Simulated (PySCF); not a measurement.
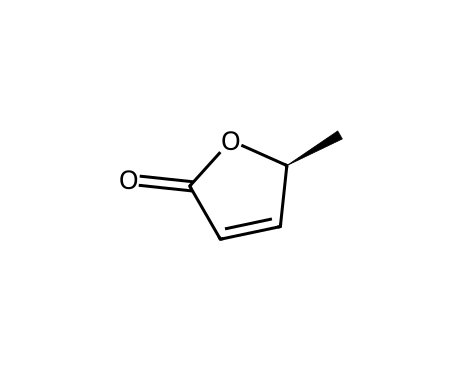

Skeletal drawing of a molecule.

**Give its SMILES.**

C[C@H]1C=CC(=O)O1

**Give the formula, hydrogens included.**

C5H6O2.

**An optimisation with PBE0-D3(BJ)/def2-SVP gave a structure of which point group?**

C1.

More results for the same structure follow; atom numbers are the same in all pictures, views and colours differ. The computed structure is the end point of a PBE0-D3(BJ)/def2-SVP optimisation. No frequency run is at hand to confirm it as a minimum.

### Shape

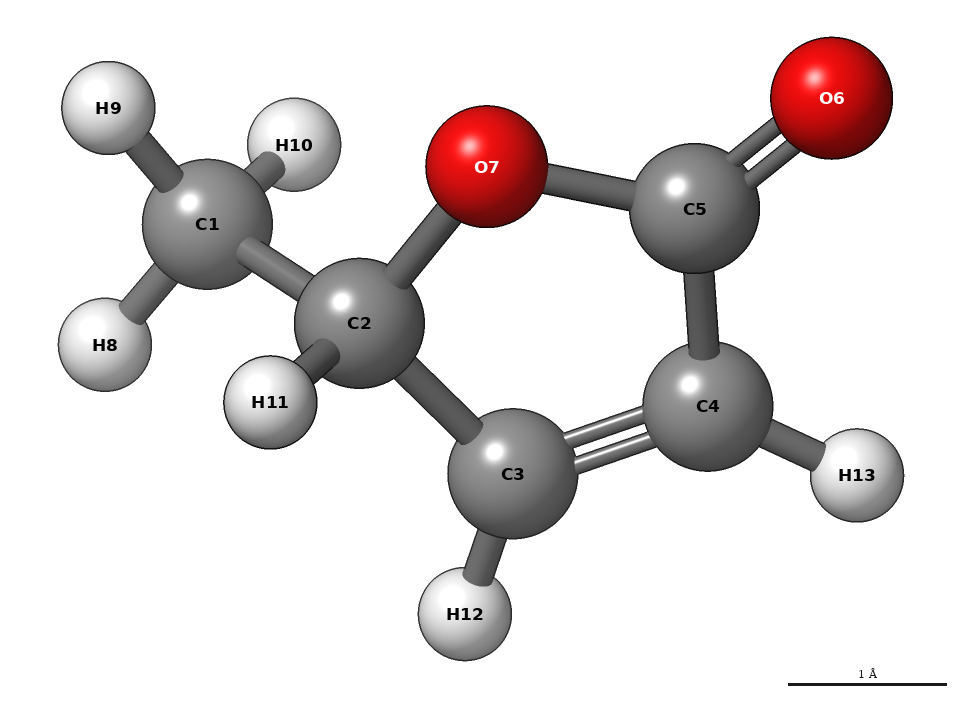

No frequency run is at hand to confirm it as a minimum.

Give the bond lengths.

```tsv
bond	length (Å)	order
C1–C2	1.517	single
C1–H8	1.100	single
C1–H9	1.099	single
C1–H10	1.100	single
C2–C3	1.499	single
C2–O7	1.418	single
C2–H11	1.107	single
C3–C4	1.334	double
C3–H12	1.091	single
C4–C5	1.484	single
C4–H13	1.089	single
C5–O6	1.195	double
C5–O7	1.362	single
```

### Electronic properties

No frequency run is at hand to confirm it as a minimum. Level of theory: PBE0/def2-SVPD in dichloromethane (IEF-PCM) (PySCF 2.14.0). Excitations: vertical, linear response.

Computed properties:

- dipole moment: 6.73 D
- HOMO energy (Kohn–Sham orbital): −8.27 eV
- LUMO energy (Kohn–Sham orbital): −1.33 eV
- HOMO–LUMO gap: 6.94 eV
- mean static polarisability: 82.0 bohr³
- lowest vertical singlet excitation: 5.26 eV
- its oscillator strength: 0.000
- brightest of the 6 lowest singlets: 6.24 eV
- its oscillator strength: 0.38

### Quadrupole coupling

No frequency run is at hand to confirm it as a minimum. Electric field gradients from the ground-state density, PBE0/pcSseg-1 in benzene (IEF-PCM) (PySCF 2.14.0), non-relativistic apart from any core potentials.

Give the largest field-gradient component, the quadrupole coupling constant and the asymmetry for 17O at O6 (Q = −25.6 mb), 17O at O7 (Q = −25.6 mb).

| atom | V_zz (a.u.) | e²qQ/h (MHz) | η |
| --- | --- | --- | --- |
| O6 | −1.549 | 9.32 | 0.10 |
| O7 | 1.638 | −9.85 | 0.54 |

### NMR shielding

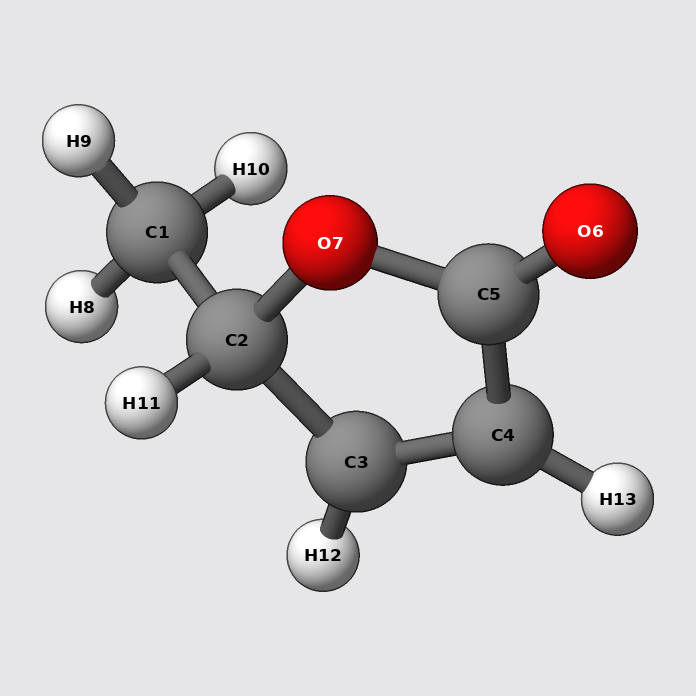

No frequency run is at hand to confirm it as a minimum. Method: GIAO PBE0/pcSseg-1 NMR shielding, non-relativistic, IEF-PCM benzene (PySCF 2.14.0). Principal shieldings σ11 ≤ σ22 ≤ σ33, span Ω = σ33 − σ11, skew κ = 3(σiso − σ22)/Ω.

**Which O atom has the most anisotropic shielding?**

O6, with a span of 602 ppm.

Give the shielding tensors of the O atoms.

```csv
atom,σ11,σ22,σ33,σiso,Ω,κ
O6,−299.6,−193.2,301.9,−63.7,601.5,0.65
O7,−105.6,173.0,204.3,90.5,309.9,−0.80
```

Shieldings and span in ppm.

### Ring current

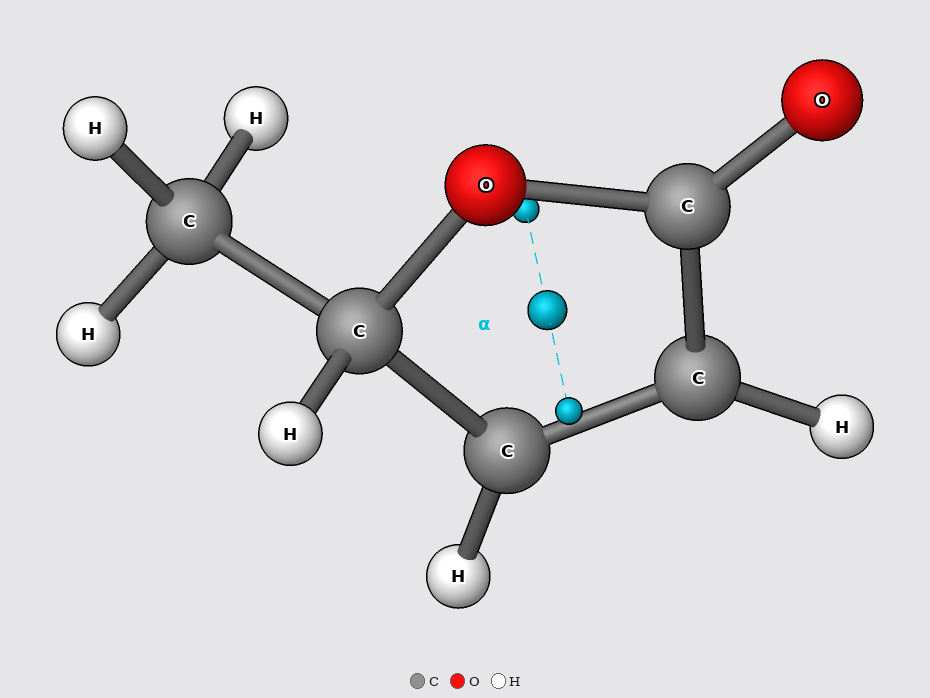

The small points mark where nucleus-independent chemical shifts (NICS) were computed: at the centre of each lettered ring and 1 Å above and below it. No frequency run is at hand to confirm it as a minimum. Method: GIAO PBE0/pcSseg-1 NMR shielding, non-relativistic, IEF-PCM benzene (PySCF 2.14.0).

Give NICS(0), NICS(1) and the out-of-plane component NICS(1)zz for each ring (means of the two sides).

```csv
ring,members,NICS(0),NICS(1),NICS(1)zz
α,C4O,−4.6,−4.7,−7.9
```

Values in ppm.

Wall times with 13 atoms in the input: PBE0/pcSseg-1 NMR shielding, 27 s; TDDFT PBE0/def2-SVPD, 46 s; PBE0-D3(BJ)/def2-SVP geometry optimisation, 48 s. They ran on one thread (processor not recorded). The times give a sense of scale, and aren't a controlled comparison.
